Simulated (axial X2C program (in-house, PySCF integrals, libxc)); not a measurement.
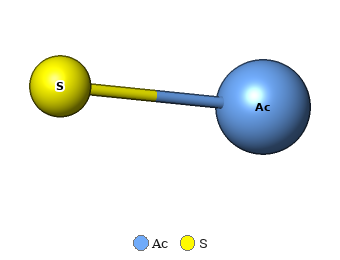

The molecule at the reference distance of 2.418 Å.

# Relativistic diatomic calculation for AcS⁺

System: AcS⁺, single determinant with Ω = 0. The distance is the PBE0 minimum at charge 1.
Method: expectation values, HF and Kohn-Sham, two-component X2C with atomic mean-field Coulomb and Gaunt terms, Ac dyall-cv3z, S dyall-av3z (cores contracted) (axial X2C program (in-house, PySCF integrals, libxc)).

Input:
```
{"zs": [89, 16], "q": 1, "bas": ["dyall-cv3z", "dyall-av3z"], "r0": 2.47, "levels": ["PBE0", "HF", "B3LYP", "BHandHLYP", "PBE50"], "nst": 2}
```

The line is the task of a batch: nuclear charges, charge, bases, the levels to run, a first guess of the distance and further settings. This report covers the levels named above. The log is that of the reference distance.

Hardware: 1 thread of Arm Neoverse V2, 24 GiB of memory available, shared host.

Launched within a batch (the task file carries these settings):
```bash
python <driver script> task.json out
```

The program's output:
```
two-component X2C + atomic mean field  PBE0
basis functions 264  fitting functions 1258  grid points 5081
iter        total energy     max residual
   1     -26124.804871533     5.93e+01
   2     -26126.585879798     5.47e+01
   3     -26127.982343841     4.63e+01
   4     -26129.383289037     3.37e+01
   5     -26130.765618545     9.37e+00
   6     -26130.971043520     8.28e+00
   7     -26131.168891903     3.21e+00
   8     -26131.203432839     1.54e+00
   9     -26131.215623096     8.68e-01
  10     -26131.219971115     1.69e-01
  11     -26131.221985434     1.48e-01
  12     -26131.223068162     1.61e-01
  13     -26131.223974609     1.59e-01
  14     -26131.224491692     1.67e-01
  15     -26131.224694464     7.11e-02
  16     -26131.224752935     6.34e-02
  17     -26131.224769252     1.78e-02
  18     -26131.224773715     3.36e-03
  19     -26131.224774534     3.54e-03
  20     -26131.224774758     2.91e-03
  21     -26131.224774826     1.41e-03
  22     -26131.224774867     3.46e-04
  23     -26131.224774878     3.15e-04
  24     -26131.224774884     2.90e-04
  25     -26131.224774886     1.64e-04
  26     -26131.224774887     1.00e-04
  27     -26131.224774887     5.17e-05
  28     -26131.224774887     1.43e-05
  29     -26131.224774887     1.11e-05
  30     -26131.224774887     9.43e-06
converged
one-electron -36097.67355594  Coulomb 10164.60725182  exact exchange -118.77324707  xc functional -363.86510038  nuclear repulsion 311.64116971  atomic mean-field constant -27.16129302
```

Expectation values by level of theory:

```csv
quantity,PBE0,HF,B3LYP,BHandHLYP,PBE50
effective field for an electron dipole moment (GV/cm),–,–,–,–,–
field gradient at the first nucleus (a.u.),−2.91,−0.445,−3.54,−2.36,−1.94
field gradient at the second nucleus (a.u.),−0.696,−0.878,−0.702,−0.779,−0.751
"A∥/gI, first nucleus (MHz)",–,–,–,–,–
"A∥/gI, second nucleus (MHz)",–,–,–,–,–
```

Each column comes from one determinant, in a basis with contracted cores. A dash marks a value that vanishes by symmetry, wasn't computed or didn't converge. The levels disagree widely: the field gradient at the first nucleus runs from −3.54 to −0.445 a.u. These values aren't reliable properties of the molecule.

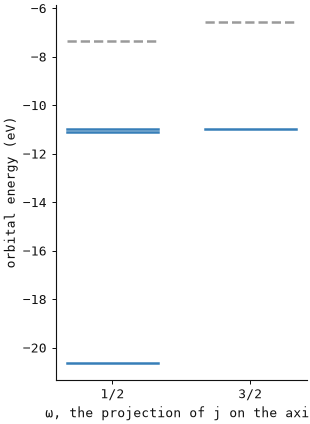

Orbital energies (PBE0) near the frontier at 2.42 Å, filled (solid) and empty (dashed); the Kramers partners at −ω are degenerate and not drawn. The highest filled spinor (3/2; 63 % S p, 24 % Ac d) lies at −10.97 eV, the lowest empty one (1/2; 61 % Ac s, 19 % Ac d) at −7.36 eV.

Key numbers:

- outcome: converged; the levels of theory disagree widely
- wall time: 7.8 s
- peak memory: 0.53 GiB
